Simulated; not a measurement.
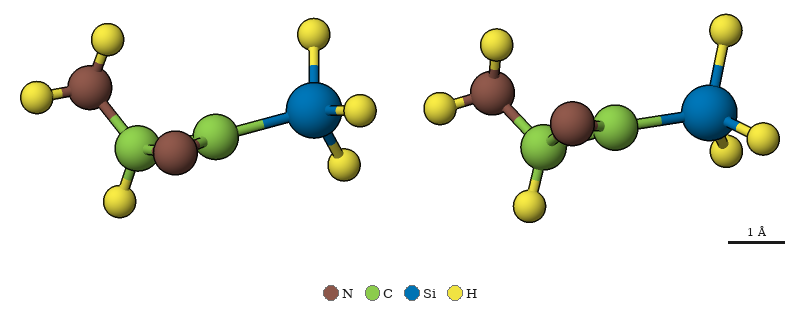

Two geometries of C2H6N2Si, drawn at one scale. One is the start of a relaxation, the other its converged end. A ball-and-stick model, seen face on.

Theory: RKS r2SCAN/6-31G*. (no spin polarisation; force threshold 0.015 eV/Å; at most 40 steps)

Which one is relaxed?

Answer. The left one is the relaxed one. The run was meant to prepare an end point of a later path (torsion) calculation, from a guessed geometry; whether the relaxed structure still is that end point isn't judged here. After 14 geometry steps the energy has fallen by 92.2 kJ/mol. The largest force component goes from 8.3 to 0.011 eV/Å. The largest move after the best rigid fit is that of an H atom, 0.56 Å. Largest moves by element: H 0.56 Å, N 0.52 Å, C 0.22 Å, Si 0.10 Å. Some distances before and after: C–N 1.177 → 1.282 Å, C–Si 1.789 → 1.867 Å, H–N 1.073 → 1.018 Å, C–C 1.402 → 1.454 Å. Bond angles that change, for instance: N–C–N 111.2° → 121.3°, C–C–Si 143.0° → 152.5°, N–C–Si 146.8° → 139.6°. Among other motions, torsion angles change about C–Si by about 40°, C–N by about 20°.

Cost: the r2SCAN/6-31G* relaxation behind this (11 atoms in its input) took 45 s on 2 threads of Intel Xeon Platinum 8488C (Sapphire Rapids), with a peak memory of 0.22 GiB. Launch command: `dft run input.yaml --threads 2 --pin off --max-ram 3072MiB --backend cpu --events-out ev --progress --plain --runs-dir out`. The host was shared, and the program was a development build.
